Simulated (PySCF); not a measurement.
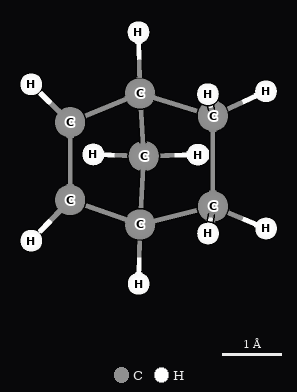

C7H10, before the relaxation. Style: ball-and-stick. Shown from a free direction.

The start comes from GFN2-xTB.

Level of theory: PBE0-D3(BJ)/def2-SVP geometry optimisation, gas phase in PySCF 2.14.0, density-fitted response routines.

```xyz
17

C     1.4378    0.4298   -0.5696
C     0.7811    1.4020    0.0485
C    -0.3459    0.7662    0.8209
C    -1.3597    0.2882   -0.2459
C    -0.5969   -0.8411   -0.9631
C     0.7590   -0.8689   -0.2181
C     0.3026   -0.5654    1.2126
H     2.2582    0.5126   -1.2591
H     0.9409    2.4627   -0.0191
H    -0.7811    1.3664    1.6164
H    -1.6378    1.0967   -0.9208
H    -2.2648   -0.0846    0.2330
H    -1.1081   -1.7974   -0.8542
H    -0.4635   -0.6431   -2.0259
H     1.3406   -1.7736   -0.3793
H     1.1342   -0.4446    1.9057
H    -0.4034   -1.2939    1.6081
```

Predict the outcome.

Answer. After 3 geometry steps the energy has fallen by 4.64 kJ/mol. Largest force component: 0.63 eV/Å at the start, 0.01 eV/Å at the end. The atom that moves furthest after the best rigid fit is H9 (0.035 Å). Largest moves by element: H 0.035 Å, C 0.024 Å. Some distances before and after: C1–H8 1.075 → 1.092 Å, C1–C2 1.326 → 1.341 Å, C3–H10 1.087 → 1.098 Å, C3–C4 1.547 → 1.556 Å.

Final geometry:

```xyz
17

C     1.4592    0.4280   -0.5601
C     0.7952    1.4111    0.0645
C    -0.3454    0.7706    0.8274
C    -1.3648    0.2916   -0.2468
C    -0.5978   -0.8437   -0.9685
C     0.7652   -0.8735   -0.2172
C     0.3008   -0.5683    1.2152
H     2.2712    0.5345   -1.2823
H     0.9526    2.4863   -0.0424
H    -0.7867    1.3702    1.6349
H    -1.6623    1.1080   -0.9206
H    -2.2798   -0.0862    0.2353
H    -1.1154   -1.8095   -0.8602
H    -0.4670   -0.6605   -2.0447
H     1.3486   -1.7909   -0.3737
H     1.1375   -0.4507    1.9195
H    -0.4182   -1.3049    1.6099
```

Run time: the PBE0-D3(BJ)/def2-SVP geometry optimisation behind this (17 atoms in its input) took 29 s on one thread (processor not recorded).
